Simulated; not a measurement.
## Te chain started as a dimerised line: one chain at several levels of theory

How many channels does the Te chain started as a dimerised line carry, and how sure is the answer?

Method: DFT PBE, plane waves, PAW; relaxation of a chain's period, in the first sound run; inputs show where later runs differ.

## (1) The starting structure

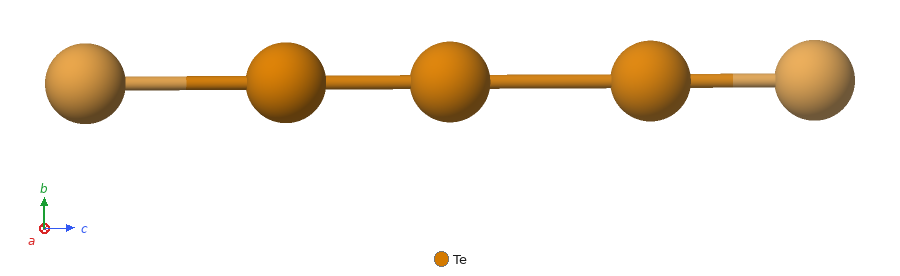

The starting structure, seen from the side, with the c axis across the page (tellurium orange). Some periodic images of atoms are drawn too.

The cell holds 2 atoms: 2 Te. Cell: a = 7.500 Å, b = 7.500 Å, c = 5.244 Å, α = 90.0°, β = 90.0°, γ = 90.0°. Vacuum lies along a and b. The structure's axis is c.

## (2) Relaxation of atoms and period, level PBE, cutoff 420 eV

Band widths follow the bond lengths, so the chain is relaxed first. The atoms and the third cell vector are free; the box across stays fixed as vacuum. Moments are seeded so that a magnetic state can form if it lies lower. A Fermi-Dirac smearing is set since the result may be a metal. The pressure printed is a third of the stress's trace over the whole box, vacuum included; only the stress along the axis is relaxed.

File input.yaml:

```yaml
crystal:
  lattice:
    - [7.5, 0.0, 0.0]
    - [0.0, 7.5, 0.0]
    - [0.0, 0.0, 5.244]
  atoms:
    - { symbol: Te, position: [0.5, 0.5, 0.0], spin: 0.3 }
    - { symbol: Te, position: [0.5, 0.5, 0.45], spin: 0.3 }
magnetization:
  spin_polarized: true
kpoints:
  mp_grid: { grid: [1, 1, 16] }
scf:
  occupations: { method: fermi_dirac, width: 0.05 }
hamiltonian:
  xc: pbe
relax:
  cell: { fix: [a, b, alpha, beta, gamma] }
  max_steps: 60
```

On the command line:

```bash
> dft run input.yaml --threads 4 --pin off --max-ram 8192MiB --backend cpu --events-out ev --progress --plain --runs-dir out
```

Numbers of over 12 decimals in the logs are rounded to 6 here.

The program printed:

```text
Engine: dft, x86_64-unknown-linux-gnu
Pseudopotentials: kind: paw
Pseudopotential: Te, paw, valence charge 16, recommended cutoff 420 eV (normal), Te.paw
Functional definition: PBE
  parameter kappa = 0.804
  parameter beta = 0.066725
  exchange = pbe_x(kappa = kappa, mu = beta*pi^2/3)
  correlation = pbe_c(beta = beta)
Crystal: 2 atoms, lattice volume = 294.975 Å³
Basis set: ecut = 420 eV, 5785 PW (Γ), exchange–correlation on 108×108×72 points (8 copies of the dense FFT grid, shifted against one another)
Bands: 21, of which v1, the nominal top of the filled ones, is band 16 counted from 1 (15 counted from 0)
Symmetry: 16 space group operations
Space group: P4/mmm (ITA 123), of the structure as read, at distance tolerance 6.7e-5 Å
Magnetic group: BNS 123.339 (UNI 999), of the structure as read, at distance tolerance 6.7e-5 Å
k-points: 9 of 16
Non-local potential: Te, projectors of the file, l = 0: 2, l = 1: 2, l = 2: 2, l = 3: 2
PAW form: soft (Blöchl's): semilocal exchange-correlation on the pseudo side does not see the compensation charge
PAW one-centre angular grid: Te, 590 points (default); XC on 64 Gauss nodes
Initial density: superposition of atomic densities (neutral atoms: chi_scale 0, normalization atom)
Starting moments: Σ|m| = 0.6 μB on 2 of 2 sites
Initial wavefunctions: pseudopotential atomic-orbital guess
Functional: x = pbe(κ = 0.804, μ = 0.219515), c = pbe(β = 0.066725)
iter 1 solved again at ethr=3.74e-4 eV; its pass at ethr=3.10e-3 eV (dr2=1.20e-1 eV) is discarded
SCF iter   1: F=—  HF=-13957.920699 eV  |F-HF|=—  |Δ(HF+E_count)|=         —  Δρ=7.25e-3 (↑7.25e-3 ↓7.23e-3)  dr2=1.28e-1  dr2_m=1.15e-1  M=0.109 μB ∫|m|=0.109 μB  β_m=0.30  ethr=3.74e-4  ⟨swp⟩=1.0  Hψ=2579  notcnv=0
preconditioner: auto → LDOS  [metal: Δε(μ)=0.092 eV  Ē_g=7.782 eV  σ=0.050 eV  W_gap=0.43  n_scr=38 (ndim 8)  ℏωp=6.8 eV  f_vac=0.657  D(μ)=2.07/eV (n_scr^D=4)]
spin=Collinear: LDOS preconditioning applied to the charge; magnetization (m = ρ↑ − ρ↓) channel mixes plain (no charge-response kernel on spin).
SCF iter   2: F=—  HF=-13957.906841 eV  |F-HF|=—  |Δ(HF+E_count)|=   1.39e-2  Δρ=5.10e-3 (↑5.10e-3 ↓5.04e-3)  dr2=5.59e-2  dr2_m=5.75e-2  M=0.094 μB ∫|m|=0.094 μB  β_m=0.30  ethr=3.74e-4  ⟨swp⟩=2.3  Hψ=466  notcnv=0
SCF iter   3: F=—  HF=-13957.898924 eV  |F-HF|=—  |Δ(HF+E_count)|=   7.92e-3  Δρ=3.35e-3 (↑3.35e-3 ↓3.26e-3)  dr2=4.03e-3  dr2_m=2.88e-2  M=0.081 μB ∫|m|=0.081 μB  β_m=0.30  ethr=1.75e-4  ⟨swp⟩=3.1  Hψ=618  notcnv=0
SCF iter   4: F=—  HF=-13957.901223 eV  |F-HF|=—  |Δ(HF+E_count)|=   2.30e-3  Δρ=2.35e-3 (↑2.30e-3 ↓2.35e-3)  dr2=1.16e-3  dr2_m=1.44e-2  M=0.070 μB ∫|m|=0.071 μB  β_m=0.30  ethr=1.26e-5  ⟨swp⟩=2.0  Hψ=757  notcnv=0
SCF iter   5: F=—  HF=-13957.902541 eV  |F-HF|=—  |Δ(HF+E_count)|=   1.32e-3  Δρ=1.67e-3 (↑1.63e-3 ↓1.67e-3)  dr2=3.49e-4  dr2_m=7.26e-3  M=0.061 μB ∫|m|=0.061 μB  β_m=0.30  ethr=3.62e-6  ⟨swp⟩=3.0  Hψ=734  notcnv=0
SCF iter   6: F=—  HF=-13957.903290 eV  |F-HF|=—  |Δ(HF+E_count)|=   7.49e-4  Δρ=1.18e-3 (↑1.15e-3 ↓1.18e-3)  dr2=2.17e-5  dr2_m=3.67e-3  M=0.053 μB ∫|m|=0.054 μB  β_m=0.30  ethr=1.09e-6  ⟨swp⟩=2.0  Hψ=540  notcnv=0
SCF iter   7: F=—  HF=-13957.903643 eV  |F-HF|=—  |Δ(HF+E_count)|=   3.53e-4  Δρ=8.31e-4 (↑8.31e-4 ↓8.30e-4)  dr2=1.89e-6  dr2_m=1.86e-3  M=0.047 μB ∫|m|=0.047 μB  β_m=0.30  ethr=6.78e-8  ⟨swp⟩=2.3  Hψ=624  notcnv=0
Mixer restart at iter 7: flushing history
spin-set hold released at iteration 7 (site moments contracting): the magnetisation degrees of freedom join the quasi-Newton model from the next iteration; the mixer history was flushed
SCF iter   8: F=—  HF=-13957.903860 eV  |F-HF|=—  |Δ(HF+E_count)|=   2.17e-4  Δρ=5.95e-4 (↑5.95e-4 ↓5.94e-4)  dr2=7.31e-7  dr2_m=9.56e-4  M=0.041 μB ∫|m|=0.041 μB  β_m=0.65  ethr=5.92e-9  ⟨swp⟩=2.5  Hψ=612  notcnv=0
SCF iter   9: F=—  HF=-13957.904188 eV  |F-HF|=—  |Δ(HF+E_count)|=   3.28e-4  Δρ=6.48e-5 (↑6.39e-5 ↓6.48e-5)  dr2=1.82e-7  dr2_m=1.12e-5  M=0.020 μB ∫|m|=0.020 μB  β_m=0.82  ethr=2.29e-9  ⟨swp⟩=3.0  Hψ=782  notcnv=0
SCF iter  10: F=—  HF=-13957.904247 eV  |F-HF|=—  |Δ(HF+E_count)|=   5.95e-5  Δρ=3.95e-5 (↑3.88e-5 ↓3.95e-5)  dr2=3.69e-7  dr2_m=4.08e-6  M=0.012 μB ∫|m|=0.013 μB  β_m=0.91  ethr=5.69e-10  ⟨swp⟩=3.5  Hψ=797  notcnv=0
SCF iter  11: F=—  HF=-13957.904269 eV  |F-HF|=—  |Δ(HF+E_count)|=   2.15e-5  Δρ=1.62e-5 (↑1.62e-5 ↓1.53e-5)  dr2=3.28e-6  dr2_m=1.85e-7  M=0.003 μB ∫|m|=0.003 μB  β_m=0.70  ethr=5.69e-10  ⟨swp⟩=4.5  Hψ=1055  notcnv=0
SCF iter  12: F=—  HF=-13957.904269 eV  |F-HF|=—  |Δ(HF+E_count)|=   8.88e-8  Δρ=2.24e-6 (↑2.24e-6 ↓2.12e-6)  dr2=1.28e-9  dr2_m=1.26e-8  M=0.001 μB ∫|m|=0.001 μB  β_m=0.85  ethr=3.13e-10  ⟨swp⟩=2.9  Hψ=1572  notcnv=0
SCF iter  13: F=—  HF=-13957.904269 eV  |F-HF|=—  |Δ(HF+E_count)|=   7.51e-8  Δρ=2.22e-7 (↑2.22e-7 ↓2.09e-7)  dr2=9.01e-11  dr2_m=1.08e-10  M=0.000 μB ∫|m|=0.000 μB  β_m=0.93  ethr=4.00e-12  ⟨swp⟩=4.6  Hψ=1156  notcnv=0
SCF iter  14: F=-13957.904269 eV  HF=-13957.904269 eV  |F-HF|=7.28e-12  |Δ(HF+E_count)|=  4.95e-10  Δρ=3.76e-8 (↑3.22e-8 ↓3.76e-8)  dr2=1.22e-11  dr2_m=2.15e-12  M=0.000 μB ∫|m|=0.000 μB  ethr=1.00e-12  ⟨swp⟩=3.0  Hψ=840  notcnv=0
WARN: the starting moments were not kept: the SCF closed with an absolute magnetisation of 4.0e-6 μB, where they sum to 0.6 μB in size (2 sites). That is at most 0.1 of that sum. Measured as dr2_m measures the in/out step, that magnetisation stands 8.5e-13 eV from none, at or under the dr2_threshold of 1.0e-7 eV: it is no larger than a step whose dr2_m would equal this threshold. The system may hold no moment; this S [...]
SCF 1 converged in 14 iterations: F = -13957.904269 eV  dr2 = 1.22e-11
  greatest PAW one-centre occupation: 0.998 electrons in one spin orbital (limit 2), on the Te atom at site 1 (counted from 0), in its partial waves of l = 2
relax step   1: F+E_penalty+E_count = -13957.90426869 eV  Δ(F+E_penalty+E_count) = +0.000e0 eV  max|allowed force component| = 4.781e0 eV/Å  Δτ_max = 0.0000 Å  P = +3.108 GPa  Ω = 294.975 Å³  fix = [a, b, alpha, beta, gamma]  reactions: a +0.157, b +0.157 GPa  (14 SCF iters, dr2 threshold 1.00e-7 eV, accepted)
Crystal: 2 atoms, lattice volume = 309.339 Å³
Basis set: ecut = 420 eV, 6107 PW (Γ), exchange–correlation on 108×108×72 points (8 copies of the dense FFT grid, shifted against one another)
Initial density: handed on by an earlier stage of this run
Starting moments: Σ|m| = 0.6 μB on 2 of 2 sites; this step starts from the density that it was given
Initial wavefunctions: those handed on with the density
[...]
relax step   7: F+E_penalty+E_count = -13958.62975134 eV  Δ(F+E_penalty+E_count) = -1.037e-2 eV  max|allowed force component| = 6.974e-2 eV/Å  Δτ_max = 0.0277 Å  P = +0.071 GPa  Ω = 314.735 Å³  energy of the carried Pulay correction = -7.208e-4 eV  fix = [a, b, alpha, beta, gamma]  reactions: a +0.162, b +0.162 GPa  (7 SCF iters, dr2 threshold 2.00e-7 eV, accepted)
[...]
relax step   8: F+E_penalty+E_count = -13958.63006442 eV  Δ(F+E_penalty+E_count) = -3.131e-4 eV  max|allowed force component| = 3.255e-2 eV/Å  Δτ_max = 0.0024 Å  P = +0.092 GPa  Ω = 314.632 Å³  energy of the carried Pulay correction = -7.171e-4 eV  fix = [a, b, alpha, beta, gamma]  reactions: a +0.162, b +0.162 GPa  (5 SCF iters, dr2 threshold 2.00e-7 eV, accepted)
[...]
relax step   9: F+E_penalty+E_count = -13958.63014767 eV  Δ(F+E_penalty+E_count) = -8.325e-5 eV  max|allowed force component| = 1.509e-3 eV/Å  Δτ_max = 0.0022 Å  P = +0.109 GPa  Ω = 314.576 Å³  energy of the carried Pulay correction = -7.151e-4 eV  fix = [a, b, alpha, beta, gamma]  reactions: a +0.162, b +0.162 GPa  (5 SCF iters, dr2 threshold 6.62e-8 eV, accepted)
Basis set: ecut = 420 eV, 6195 PW (Γ), exchange–correlation on 108×108×80 points (8 copies of the dense FFT grid, shifted against one another)
Initial wavefunctions: pseudopotential atomic-orbital guess (no wavefunctions were taken with the density)
iter 1 solved again at ethr=5.93e-7 eV; its pass at ethr=3.10e-3 eV (dr2=1.90e-4 eV) is discarded
SCF iter   1: F=—  HF=-13958.627484 eV  |F-HF|=—  |Δ(HF+E_count)|=         —  Δρ=7.51e-5 (↑7.51e-5 ↓7.51e-5)  dr2=1.89e-6  dr2_m=2.69e-11  M=-0.000 μB ∫|m|=0.000 μB  β_m=0.30  ethr=5.93e-7  ⟨swp⟩=3.0  Hψ=2926  notcnv=0
preconditioner: auto → LDOS  [metal: Δε(μ)=0.280 eV  Ē_g=8.709 eV  σ=0.050 eV  W_gap=0.50  n_scr=30 (ndim 8)  ℏωp=7.3 eV  f_vac=0.664  D(μ)=2.59/eV (n_scr^D=10)]
spin=Collinear: LDOS preconditioning applied to the charge; magnetization (m = ρ↑ − ρ↓) channel mixes plain (no charge-response kernel on spin).
SCF iter   2: F=—  HF=-13958.629034 eV  |F-HF|=—  |Δ(HF+E_count)|=   1.55e-3  Δρ=5.25e-5 (↑5.25e-5 ↓5.25e-5)  dr2=9.25e-7  dr2_m=1.45e-11  M=-0.000 μB ∫|m|=0.000 μB  β_m=0.59  ethr=5.91e-9  ⟨swp⟩=2.6  Hψ=714  notcnv=0
SCF iter   3: F=—  HF=-13958.630649 eV  |F-HF|=—  |Δ(HF+E_count)|=   1.61e-3  Δρ=4.57e-6 (↑4.57e-6 ↓4.57e-6)  dr2=3.05e-8  dr2_m=5.15e-13  M=-0.000 μB ∫|m|=0.000 μB  β_m=0.59  ethr=2.89e-9  ⟨swp⟩=3.7  Hψ=796  notcnv=0
SCF iter   4: F=—  HF=-13958.630659 eV  |F-HF|=—  |Δ(HF+E_count)|=   1.09e-5  Δρ=1.45e-6 (↑1.45e-6 ↓1.45e-6)  dr2=9.30e-9  dr2_m=2.51e-13  M=-0.000 μB ∫|m|=0.000 μB  β_m=0.79  ethr=9.52e-11  ⟨swp⟩=2.0  Hψ=496  notcnv=0
SCF iter   5: F=—  HF=-13958.630659 eV  |F-HF|=—  |Δ(HF+E_count)|=   4.03e-7  Δρ=1.53e-7 (↑1.49e-7 ↓1.53e-7)  dr2=5.85e-10  dr2_m=6.20e-14  M=-0.000 μB ∫|m|=0.000 μB  β_m=0.66  ethr=2.91e-11  ⟨swp⟩=2.0  Hψ=496  notcnv=0
SCF iter   6: F=—  HF=-13958.630821 eV  |F-HF|=—  |Δ(HF+E_count)|=   1.62e-4  Δρ=2.23e-7 (↑2.18e-7 ↓2.23e-7)  dr2=1.99e-9  dr2_m=4.46e-14  M=-0.000 μB ∫|m|=0.000 μB  β_m=0.66  ethr=1.83e-12  ⟨swp⟩=3.2  Hψ=802  notcnv=0
SCF iter   7: F=—  HF=-13958.630821 eV  |F-HF|=—  |Δ(HF+E_count)|=  6.18e-11  Δρ=2.38e-7 (↑2.32e-7 ↓2.38e-7)  dr2=2.39e-9  dr2_m=5.15e-14  M=-0.000 μB ∫|m|=0.000 μB  β_m=0.83  ethr=1.83e-12  ⟨swp⟩=1.0  Hψ=378  notcnv=0
SCF iter   8: F=—  HF=-13958.630821 eV  |F-HF|=—  |Δ(HF+E_count)|=  4.77e-10  Δρ=1.83e-7 (↑1.81e-7 ↓1.83e-7)  dr2=1.17e-9  dr2_m=2.65e-14  M=-0.000 μB ∫|m|=0.000 μB  β_m=0.73  ethr=1.83e-12  ⟨swp⟩=2.0  Hψ=438  notcnv=0
SCF iter   9: F=—  HF=-13958.630821 eV  |F-HF|=—  |Δ(HF+E_count)|=  3.75e-10  Δρ=1.36e-7 (↑1.36e-7 ↓1.36e-7)  dr2=5.04e-10  dr2_m=1.49e-14  M=-0.000 μB ∫|m|=0.000 μB  β_m=0.67  ethr=1.83e-12  ⟨swp⟩=2.0  Hψ=444  notcnv=0
SCF iter  10: F=—  HF=-13958.630821 eV  |F-HF|=—  |Δ(HF+E_count)|=  5.89e-10  Δρ=5.44e-8 (↑5.38e-8 ↓5.44e-8)  dr2=1.00e-10  dr2_m=5.12e-15  M=0.000 μB ∫|m|=0.000 μB  β_m=0.84  ethr=1.57e-12  ⟨swp⟩=3.0  Hψ=760  notcnv=0
SCF iter  11: F=-13958.630821 eV  HF=-13958.630821 eV  |F-HF|=1.27e-11  |Δ(HF+E_count)|=  4.86e-10  Δρ=1.55e-8 (↑1.55e-8 ↓1.54e-8)  dr2=8.55e-12  dr2_m=2.08e-16  M=-0.000 μB ∫|m|=0.000 μB  ethr=1.00e-12  ⟨swp⟩=5.0  Hψ=1636  notcnv=0
the starting moments were not kept: the SCF closed with an absolute magnetisation of 5.6e-8 μB, where they sum to 0.6 μB in size (2 sites). That is at most 0.1 of that sum. Measured as dr2_m measures the in/out step, that magnetisation stands 2.1e-16 eV from none, at or under the dr2_threshold of 2.0e-11 eV: it is no larger than a step whose dr2_m would equal this threshold.
SCF 10 converged in 11 iterations: F = -13958.630821 eV  dr2 = 8.55e-12
relax step  10: F+E_penalty+E_count = -13958.63082086 eV  Δ(F+E_penalty+E_count) = -6.732e-4 eV  max|allowed force component| = 2.146e-3 eV/Å  Δτ_max = 0.0000 Å  P = +0.107 GPa  Ω = 314.576 Å³  fix = [a, b, alpha, beta, gamma]  reactions: a +0.160, b +0.160 GPa  stress off target by 2.56e-4 GPa on what of the cell is left free  SCF on the basis re-selected at this cell (its energy is not comparable with the rows above)  (11 SCF iters)
basis re-selected at this cell: Δ(F+E_penalty+E_count) = -6.732e-4 eV, ΔP = -0.001 GPa vs the last step (what re-selecting the basis moved, of the pressure what is left beyond the Pulay correction that the steps carried, after the strain that the cell walked since its last selection, with what the two solves' SCF thresholds leave and, on support functions, any second-order correction that the steps lacked; it is no measure of the basis error at this ecutwfc). The dense FFT grid was sized anew with the basis: this SCF ran on 54×54×40 points, the steps before it on 54×54×36, so part of this shift can come from that change (see relax.cell in the input reference). [rest of the remark cut]
SCF converged after 11 iterations
Magnetization: -0.0000 μB (16.0000 up, 16.0000 down)
Absolute magnetization: 0.0000 μB (∫|ρ↑−ρ↓|, with the PAW one-centre terms)
Spin contamination: 0.0000 ħ² per cell (⟨S²⟩ above its minimum at these occupations)
Per-site moments (μB) at R_I (Å): [(-1.2010971576914762e-8, 1.097525), (-1.201097161637896e-8, 1.097525)]
Free energy (F): -13958.630821 eV
Harris-Foulkes:  -13958.630821 eV  (|F-HF|=1.27e-11)
Internal energy: -13958.612040 eV  (E = F + TS)
E sigma→0 (E₀):  -13958.621431 eV
Entropy (-TS):   -0.018780 eV (-9.390 meV/atom)
Fermi energy:    -2.262741 eV
--- Per-component energies (eV) ---
  E_band       = -862.554743
  E_kinetic    = 358.646626
  E_local      = -6309.730298  (includes V_loc(G=0)·N_el)
  E_nonlocal   = -620.537021
  E_hartree    = 3336.642672
  E_xc         = -246.056631
  E_vxc        = -204.622129  (∫ρ·V_xc dr)
  E_paw        = -9324.445192  (= ΣΔE_a)
  E_vpaw       = -759.596632  (= ΣTr[D̂ρ^β])
  E_aug_tail   = -0.000379  (compensation charges beyond the density's cutoff)
  E_ewald      = -1153.131818
  E_smearing   = -0.018780  (= −TS)
  E_closure    = -0.000000  (closes the sum)
  Σ components = -13958.630821   (vs F -13958.630821, Δ=0.00e0)
--- Forces (eV/Å), atoms counted from 1 ---
  atom   1  Te     0.00000000     0.00000000     0.00214620
  atom   2  Te     0.00000000     0.00000000    -0.00214620
  max |Σ_I F_I| component: 2.52e-29 eV/Å
--- Stress (GPa, compression-positive) ---
        0.160493       0.000000       0.000000
        0.000000       0.160493       0.000000
        0.000000       0.000000       0.000256
  P = ⅓ Tr σ = 0.1071 GPa (1.071 kbar)
--- Relaxed structure (9 steps of the walk, 9 accepted, 1 SCFs on fresh bases) ---
  F+E_penalty+E_count = -13958.63082086 eV   max|allowed force component| = 2.146e-3 eV/Å   (the final SCF, on the basis selected at the relaxed cell)
  cell:  # Å, volume = 314.5756 Å³
    - [7.5, 0.0, 0.0]
    - [0.0, 7.5, 0.0]
    - [0.0, 0.0, 5.592456]
  atoms:
    - { symbol: Te, position: [0.5, 0.5, -0.037120] }
    - { symbol: Te, position: [0.5, 0.5, 0.487120] }
```

Wall time 41 s (4 threads of AMD EPYC 7R43, shared host); peak memory 0.66 GiB.

Step by step:

| step | energy less that of the first step (eV) | largest force component (eV/Å) | pressure (GPa) | volume (Å³) |
| --- | --- | --- | --- | --- |
| 1 | 0.0000 | 4.7806 | 3.11 | 294.97 |
| 2 | -0.7084 | 0.0052 | 0.19 | 309.34 |
| 3 | -0.7090 | 0.0306 | 0.16 | 309.78 |
| 4 | -0.7101 | 0.1264 | 0.11 | 310.99 |
| 5 | -0.7109 | 0.3308 | -0.17 | 317.19 |
| 6 | -0.7151 | 0.2943 | 0.04 | 313.48 |
| 7 | -0.7255 | 0.0697 | 0.07 | 314.73 |
| 8 | -0.7258 | 0.0326 | 0.09 | 314.63 |
| 9 | -0.7259 | 0.0015 | 0.11 | 314.58 |
| 10* | -0.7266 | 0.0021 | 0.11 | 314.58 |

Relaxation steps marked * repeat the geometry before them on a plane-wave basis chosen anew for their cell, so energy and pressure can jump there.

Forces are held to the 16 operations that the run works with; a distortion that breaks them can't arise in this run.

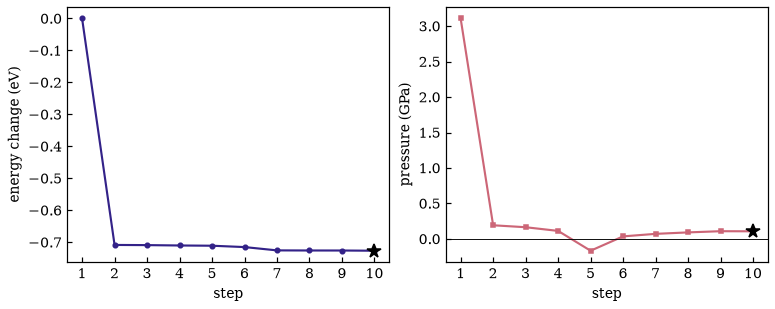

Energy and pressure along the relaxation. Stars mark steps on a basis chosen anew.

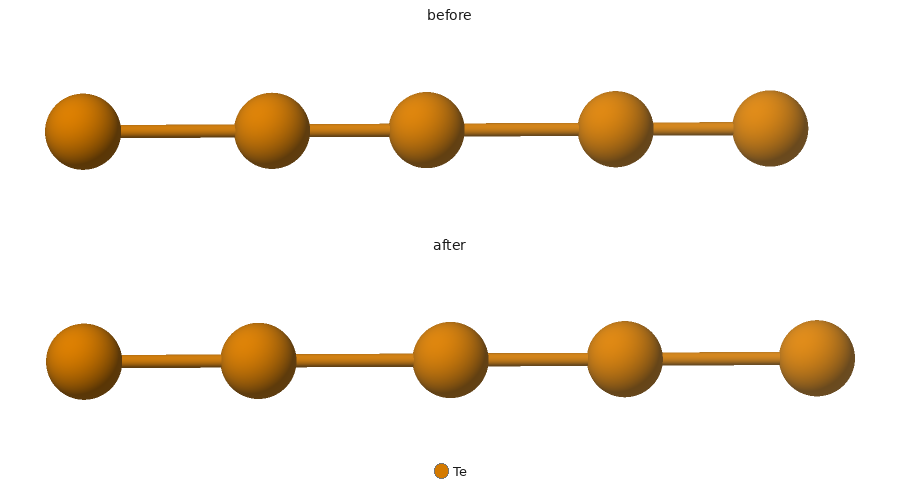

Before and after, at one scale.

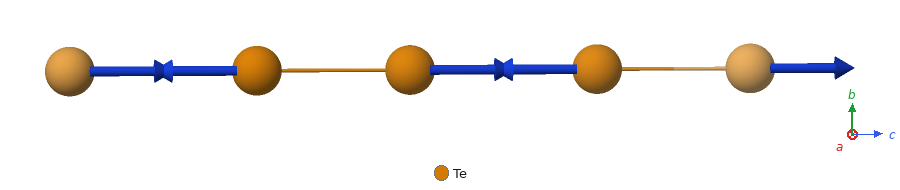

Displacements in the relaxation, exaggerated, measured against the changing cell; the longest in the cell stands for 0.21 Å. Some periodic images of atoms are drawn too.

| cell as run | before | after | change |
| --- | --- | --- | --- |
| c (Å) | 5.244 | 5.592 | +6.6 % |

The atoms that moved most (Å, along periodic axes as changes of fractional coordinates times the final cell, across vacuum about the mean position):

| atom | dx | dy | dz | length |
| --- | --- | --- | --- | --- |
| Te1 | 0.000 | 0.000 | -0.208 | 0.208 |
| Te2 | 0.000 | 0.000 | 0.208 | 0.208 |

The relaxed structure:

```cif
data_structure
_symmetry_space_group_name_H-M 'P 1'
_symmetry_Int_Tables_number 1
_cell_length_a 7.5000
_cell_length_b 7.5000
_cell_length_c 5.5925
_cell_angle_alpha 90.000
_cell_angle_beta 90.000
_cell_angle_gamma 90.000
_cell_volume 314.58
loop_
_atom_site_label
_atom_site_type_symbol
_atom_site_fract_x
_atom_site_fract_y
_atom_site_fract_z
_atom_site_occupancy
Te1 Te 0.50000 0.50000 0.96288 1
Te2 Te 0.50000 0.50000 0.48712 1
```

This step gave:

| Property | Result |
| --- | --- |
| energy at zero smearing | -13958.6214 eV |
| cell length along the wire | 5.592 Å |

The cell's length comes to 5.592 Å with no moment.

(Continued in part 2 of 4.)

[Logs are printed without paths, hosts, clocks, repeated set-up lines and the standing remarks that a program may print on its own settings, such as how far it seeks lower states.]

[Hosts, paths, dates, database ids (printed as entryN), source tags and the programs' standing remarks are cut or masked in the printed files.]
